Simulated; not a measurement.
# Geometry relaxation, with input and output: CH5AlN2 (part 2 of 2)

CH5AlN2, SMILES C=[N][AlH][NH2]; RKS PBE-D4/def2-SVP. The geometry: force-field start.

Geometry of the input (Å):
```
C  -0.1372  1.6134  -0.6201
N  0.9003  0.9781  -0.6044
Al 0.9527  -0.7889  0.0755
N  -0.5179  -1.6113  0.7723
H  -1.1157  1.2372  -0.2750
H  -0.1816  2.6800  -1.0380
H  2.3992  -1.5794  0.1009
H  -1.2588  -1.5938  -0.0009
H  -0.9525  -0.9817  1.5727
```

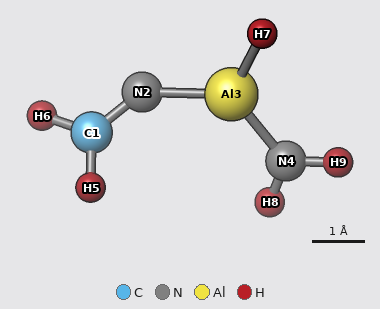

*The geometry at step 17 of the log (ball-and-stick view, seen at a tilt; atoms are numbered from 1 in the order of the input).*

Trajectory as extended XYZ, continued:
```
9
Properties=species:S:1:pos:R:3:forces:R:3 step=7 energy=-10681.56388
C    -0.1138    1.7426   -0.7101    0.1358  -0.1187  -0.0459
N     0.8903    0.9685   -0.5928   -0.0120   0.0251  -0.1027
Al    0.9265   -0.7355    0.0994   -0.0766   0.0576   0.0194
N    -0.5486   -1.5575    0.7275   -0.5720  -0.1109   0.6681
H    -1.1751    1.4855   -0.4296    0.0063  -0.0113   0.0064
H     0.0076    2.7734   -1.1296   -0.0495   0.0974   0.0142
H     2.3412   -1.4527    0.1217    0.0438   0.0397   0.0491
H    -1.3918   -1.7564    0.1698    0.2059   0.1875   0.1074
H    -0.8476   -1.5144    1.7267    0.3183  -0.1662  -0.7160
9
Properties=species:S:1:pos:R:3:forces:R:3 step=8 energy=-10681.58782
C    -0.1187    1.7399   -0.7409    0.1571  -0.0323   0.0765
N     0.8830    0.9668   -0.6059   -0.0250  -0.0388  -0.1748
Al    0.9268   -0.7282    0.1055   -0.1052   0.0312   0.0410
N    -0.5587   -1.5511    0.7090   -0.9467  -0.2864   1.3731
H    -1.1827    1.4855   -0.4710   -0.0173  -0.0195  -0.0462
H     0.0137    2.7803   -1.1343   -0.0619   0.0633  -0.0214
H     2.3452   -1.4375    0.1767    0.0227   0.0501   0.0894
H    -1.4602   -1.6154    0.1879    0.6227   0.2310   0.5019
H    -0.7600   -1.6867    1.7559    0.3536   0.0014  -1.8395
9
Properties=species:S:1:pos:R:3:forces:R:3 step=9 energy=-10681.71834
C    -0.1229    1.7052   -0.7497    0.1104  -0.0155  -0.0228
N     0.9004    0.9468   -0.7125   -0.0975   0.1743  -0.1214
Al    0.9413   -0.7039    0.0771   -0.1134  -0.3998   0.2338
N    -0.5619   -1.5012    0.6814   -0.3673  -0.0855   0.7353
H    -1.1673    1.4044   -0.4479    0.0162   0.0353   0.0005
H    -0.0431    2.7727   -1.0876   -0.0216  -0.0332  -0.0475
H     2.3282   -1.4557    0.3040   -0.0071   0.1623   0.0285
H    -1.4905   -1.4237    0.2362    0.2985   0.1339   0.2657
H    -0.6957   -1.7910    1.6821    0.1819   0.0281  -1.0721
9
Properties=species:S:1:pos:R:3:forces:R:3 step=10 energy=-10681.82952
C    -0.1230    1.7033   -0.7602    0.0734  -0.0395   0.0116
N     0.8790    0.9174   -0.7568   -0.0403   0.1165  -0.1288
Al    0.9412   -0.7103    0.0854   -0.1644  -0.1096   0.1650
N    -0.5752   -1.4851    0.6567   -0.1644  -0.1707   0.5628
H    -1.1455    1.4562   -0.3504    0.0203   0.0340   0.0007
H    -0.0506    2.7435   -1.1758   -0.0052  -0.0370  -0.0528
H     2.3327   -1.4056    0.4034    0.0183   0.0642   0.0211
H    -1.5231   -1.3090    0.2993    0.2020   0.0766   0.1462
H    -0.6470   -1.9568    1.5814    0.0603   0.0654  -0.7260
9
Properties=species:S:1:pos:R:3:forces:R:3 step=11 energy=-10681.90448
C    -0.1132    1.7166   -0.7792   -0.0215  -0.0371   0.0364
N     0.8622    0.8985   -0.8138   -0.0776   0.0378   0.0626
Al    0.9211   -0.6824    0.1279   -0.0253  -0.1085  -0.0481
N    -0.5816   -1.5027    0.6535   -0.1518  -0.1366   0.4576
H    -1.1048    1.5247   -0.2684    0.0851   0.0904  -0.0247
H    -0.0528    2.7277   -1.2646   -0.0117  -0.0746  -0.0652
H     2.3174   -1.3563    0.4714    0.0125   0.0587   0.0442
H    -1.5368   -1.2448    0.3757    0.1720  -0.0178   0.1030
H    -0.6232   -2.1277    1.4804    0.0182   0.1878  -0.5657
9
Properties=species:S:1:pos:R:3:forces:R:3 step=12 energy=-10681.94844
C    -0.1109    1.7189   -0.7686   -0.0312   0.1340  -0.0352
N     0.8708    0.9105   -0.7749   -0.1561  -0.1520  -0.0830
Al    0.9275   -0.6798    0.1467    0.0900   0.0463   0.1545
N    -0.5883   -1.4866    0.6455   -0.0931  -0.1285   0.2491
H    -1.0392    1.6129   -0.1313    0.0489   0.0502  -0.0633
H    -0.1258    2.6341   -1.4248    0.0264  -0.0810   0.0886
H     2.3236   -1.3390    0.5226   -0.0133   0.0024  -0.0089
H    -1.5403   -1.1838    0.4116    0.1225  -0.0389   0.0514
H    -0.6288   -2.2336    1.3563    0.0059   0.1675  -0.3533
9
Properties=species:S:1:pos:R:3:forces:R:3 step=13 energy=-10681.98542
C    -0.1195    1.7634   -0.7919    0.1535  -0.1094   0.0289
N     0.7720    0.8542   -0.7782   -0.2811   0.1254   0.0406
Al    0.9073   -0.6815    0.2087   -0.1615  -0.1163   0.0526
N    -0.5936   -1.5436    0.6983    0.6199   0.7101  -0.4146
H    -1.0174    1.8096   -0.1058    0.1081   0.0355  -0.0488
H    -0.0725    2.6203   -1.5165   -0.0089  -0.0540   0.0006
H     2.3364   -1.2896    0.5496   -0.0343   0.0241   0.0150
H    -1.5227   -1.1832    0.4761   -0.1407  -0.2181   0.1247
H    -0.6016   -2.3960    1.2428   -0.2551  -0.3974   0.2012
9
Properties=species:S:1:pos:R:3:forces:R:3 step=14 energy=-10682.01270
C    -0.1014    1.8152   -0.7854   -0.2400   0.1802  -0.5615
N     0.6914    0.8304   -0.7963    0.0958  -0.3551   0.4567
Al    0.8733   -0.6674    0.2333    0.0700  -0.0097  -0.0459
N    -0.5796   -1.5727    0.7340    0.0515   0.0446  -0.0878
H    -0.9541    1.9952   -0.0661    0.2307   0.0294   0.0753
H    -0.0393    2.5703   -1.6132   -0.1112   0.1746   0.1139
H     2.3130   -1.2351    0.5919    0.0029   0.0355  -0.0097
H    -1.5383   -1.2684    0.5557   -0.0737  -0.0413  -0.0118
H    -0.5765   -2.5140    1.1291   -0.0260  -0.0581   0.0708
9
Properties=species:S:1:pos:R:3:forces:R:3 step=15 energy=-10681.97262 accepted=F
C    -0.1523    1.7971   -0.8516    0.6391   0.9533   0.8197
N     0.6337    0.8020   -0.8034   -0.4574  -0.2071   0.1016
Al    0.8544   -0.6622    0.2602    0.0705  -0.0082  -0.1464
N    -0.5774   -1.6121    0.7280   -0.1719  -0.4763   0.1537
H    -0.8488    2.1428    0.0053    0.2256  -0.4092  -0.7266
H    -0.0177    2.5854   -1.6498   -0.4091  -0.3062  -0.0685
H     2.3082   -1.1898    0.6226    0.0003   0.0546   0.0093
H    -1.5495   -1.3420    0.5514    0.0604  -0.0012  -0.0284
H    -0.5621   -2.5675    1.1204    0.0425   0.4003  -0.1145
9
Properties=species:S:1:pos:R:3:forces:R:3 step=16 energy=-10682.03978
C    -0.1104    1.8160   -0.8086    0.0604   0.1161   0.0328
N     0.6715    0.8166   -0.7867   -0.2378  -0.0056   0.1776
Al    0.8689   -0.6733    0.2437    0.0395   0.0157  -0.0498
N    -0.5832   -1.5959    0.7186    0.0623  -0.0917   0.0061
H    -0.8972    2.0601   -0.0256    0.2303  -0.0502  -0.1862
H    -0.0589    2.5704   -1.6411   -0.0843  -0.0543   0.0479
H     2.3182   -1.2138    0.6047   -0.0078   0.0232   0.0045
H    -1.5436   -1.2977    0.5350   -0.0345  -0.0489  -0.0074
H    -0.5769   -2.5287    1.1431   -0.0282   0.0958  -0.0254
9
Properties=species:S:1:pos:R:3:forces:R:3 step=17 energy=-10682.05639
C    -0.1017    1.8477   -0.8156    0.0619   0.0373   0.0774
N     0.6315    0.8124   -0.7777   -0.2847   0.0509   0.1540
Al    0.8449   -0.6771    0.2444    0.0383   0.0287  -0.0251
N    -0.5827   -1.6372    0.7207   -0.0086  -0.0481  -0.0119
H    -0.8565    2.1512   -0.0218    0.2359  -0.0705  -0.1928
H    -0.0404    2.5742   -1.6717   -0.0560  -0.0616   0.0392
H     2.3027   -1.1894    0.6081    0.0090   0.0222   0.0024
H    -1.5519   -1.3639    0.5401   -0.0001  -0.0421  -0.0043
H    -0.5574   -2.5643    1.1564    0.0042   0.0833  -0.0390
9
Properties=species:S:1:pos:R:3:forces:R:3 step=18 energy=-10682.07812
C    -0.0918    1.8842   -0.8191    0.1213  -0.2832   0.1253
N     0.5624    0.7942   -0.7538   -0.4198   0.4892   0.1041
Al    0.8210   -0.6810    0.2629    0.0028   0.0192  -0.0478
N    -0.5846   -1.6820    0.7190   -0.0766  -0.0591   0.0051
H    -0.7888    2.2791   -0.0069    0.3262  -0.1150  -0.2872
H    -0.0268    2.5553   -1.7220   -0.0460  -0.1021   0.1182
H     2.2982   -1.1483    0.6102   -0.0059   0.0175   0.0216
H    -1.5634   -1.4402    0.5386    0.0672  -0.0101  -0.0086
H    -0.5378   -2.6077    1.1540    0.0308   0.0437  -0.0308
9
Properties=species:S:1:pos:R:3:forces:R:3 step=19 energy=-10682.08786
C    -0.0768    1.9347   -0.8268    0.2254  -0.7165   0.1623
N     0.4825    0.7862   -0.7367   -0.6558   1.1225   0.0761
Al    0.7762   -0.6829    0.2659    0.0577  -0.0146   0.0251
N    -0.5831   -1.7457    0.7186   -0.1844  -0.0839   0.0119
H    -0.6865    2.4396    0.0080    0.4546  -0.2928  -0.4932
H    -0.0166    2.5391   -1.7820   -0.0539  -0.1399   0.2989
H     2.2642   -1.1013    0.6346   -0.0042   0.0309  -0.0088
H    -1.5741   -1.5450    0.5502    0.1033  -0.0064  -0.0121
H    -0.4973   -2.6711    1.1512    0.0572   0.1006  -0.0600
9
Properties=species:S:1:pos:R:3:forces:R:3 step=20 energy=-10682.13758
C    -0.0699    1.9631   -0.8267    0.0539  -0.2842   0.1555
N     0.3908    0.7987   -0.6389   -0.2254   0.4120  -0.0063
Al    0.7532   -0.6958    0.2861   -0.0899   0.1172  -0.0210
N    -0.5860   -1.7953    0.7158   -0.0281  -0.0077  -0.0242
H    -0.5678    2.5948   -0.0343    0.1223  -0.1215   0.0192
H    -0.0368    2.4862   -1.8184    0.0607  -0.1197  -0.1012
H     2.2555   -1.0589    0.6299    0.0520  -0.0056   0.0099
H    -1.5772   -1.6168    0.5378    0.0245  -0.0006  -0.0033
H    -0.4733   -2.7226    1.1317    0.0301   0.0101  -0.0287
9
Properties=species:S:1:pos:R:3:forces:R:3 step=21 energy=-10682.16137
C    -0.0661    1.9815   -0.8244   -0.0395   0.0978  -0.0225
N     0.3256    0.8150   -0.5672   -0.0259  -0.0672   0.0793
Al    0.7267   -0.6772    0.3244   -0.0011  -0.0125  -0.0301
N    -0.5883   -1.8236    0.6998    0.0154  -0.0331   0.0164
H    -0.4070    2.7137   -0.0385    0.0309  -0.0095  -0.0719
H    -0.1120    2.3857   -1.8736    0.0154  -0.0139   0.0595
H     2.2396   -1.0126    0.6670    0.0111   0.0019  -0.0089
H    -1.5844   -1.6544    0.5471   -0.0058  -0.0160  -0.0203
H    -0.4455   -2.7747    1.0483   -0.0005   0.0524  -0.0014
9
Properties=species:S:1:pos:R:3:forces:R:3 step=22 energy=-10682.17312
C    -0.0581    2.0161   -0.8091   -0.0506  -0.0240   0.0066
N     0.2327    0.8560   -0.4253    0.0613   0.0833  -0.0136
Al    0.6934   -0.6856    0.3219   -0.0337   0.0010  -0.0021
N    -0.5907   -1.8673    0.6851    0.0174  -0.0592   0.0194
H    -0.3317    2.8497   -0.1060    0.0201   0.0155   0.0060
H    -0.0795    2.3162   -1.8918    0.0036  -0.0138  -0.0135
H     2.2246   -0.9913    0.6137   -0.0136  -0.0006   0.0012
H    -1.5920   -1.7441    0.5234    0.0115   0.0061  -0.0007
H    -0.4103   -2.7961    1.0710   -0.0159  -0.0084  -0.0033
9
Properties=species:S:1:pos:R:3:forces:R:3 step=23 energy=-10682.17559
C    -0.0594    2.0251   -0.8050    0.0002   0.0155  -0.0019
N     0.2346    0.8823   -0.3761    0.0013  -0.0070   0.0079
Al    0.6868   -0.6830    0.3268    0.0097   0.0039   0.0001
N    -0.5880   -1.8798    0.6762   -0.0071  -0.0007  -0.0020
H    -0.3040    2.8922   -0.1320    0.0011   0.0013  -0.0038
H    -0.1020    2.2776   -1.8997   -0.0019  -0.0068   0.0014
H     2.2168   -0.9956    0.6146   -0.0004   0.0016  -0.0025
H    -1.5903   -1.7541    0.5235   -0.0036  -0.0038  -0.0011
H    -0.4060   -2.8111    1.0547    0.0007  -0.0041   0.0018
9
Properties=species:S:1:pos:R:3:forces:R:3 step=24 energy=-10682.17235 accepted=F
C    -0.0423    2.0356   -0.7989   -0.2567  -0.1334  -0.0085
N     0.2345    0.9028   -0.3288    0.0350   0.1313  -0.0351
Al    0.6830   -0.6816    0.3340    0.0160   0.0079  -0.0139
N    -0.5887   -1.8878    0.6668   -0.0016   0.0256  -0.0065
H    -0.2875    2.9274   -0.1550    0.1057  -0.0390  -0.0461
H    -0.1296    2.2368   -1.9052    0.1002   0.0176   0.1018
H     2.2147   -0.9961    0.6098   -0.0011  -0.0058   0.0038
H    -1.5917   -1.7644    0.5166   -0.0011  -0.0023   0.0001
H    -0.4038   -2.8192    1.0437    0.0036  -0.0018   0.0045
9
Properties=species:S:1:pos:R:3:forces:R:3 step=25 energy=-10682.17580
C    -0.0610    2.0274   -0.8019    0.0369  -0.0107   0.0125
N     0.2300    0.8909   -0.3529   -0.0166   0.0358  -0.0083
Al    0.6857   -0.6825    0.3296   -0.0061   0.0045  -0.0069
N    -0.5880   -1.8833    0.6717    0.0013   0.0032  -0.0009
H    -0.2926    2.9099   -0.1433   -0.0051  -0.0224  -0.0158
H    -0.1072    2.2599   -1.9015   -0.0109  -0.0069   0.0173
H     2.2169   -0.9952    0.6103   -0.0011   0.0003   0.0006
H    -1.5908   -1.7597    0.5196    0.0008   0.0001  -0.0005
H    -0.4045   -2.8139    1.0513    0.0008  -0.0039   0.0020
9
Properties=species:S:1:pos:R:3:forces:R:3 step=26 energy=-10682.17592
C    -0.0591    2.0284   -0.8003   -0.0030   0.0121   0.0041
N     0.2287    0.8965   -0.3402    0.0051  -0.0163   0.0045
Al    0.6847   -0.6817    0.3292    0.0081  -0.0007  -0.0002
N    -0.5876   -1.8839    0.6693   -0.0048  -0.0177   0.0060
H    -0.2888    2.9160   -0.1500   -0.0031   0.0106   0.0036
H    -0.1114    2.2498   -1.9009    0.0001   0.0001  -0.0131
H     2.2157   -0.9958    0.6090    0.0014   0.0007  -0.0006
H    -1.5905   -1.7607    0.5183   -0.0018  -0.0009  -0.0002
H    -0.4032   -2.8148    1.0487   -0.0020   0.0122  -0.0042
```

Summary:

```tsv
quantity	value
outcome	converged
total energy	−10682.1760 eV
mean-field energy	−10682.0344 eV
dispersion energy	−0.1416 eV
SCF solution under orbital rotations	stable
largest force (length of the vector) at the end	0.019 eV/Å
dipole moment	1.38 D
hardware	2 threads of Arm Neoverse V1, 23 GiB of memory available, shared host
wall time	35 s (CPU time 66 s)
peak memory	0.12 GiB
```
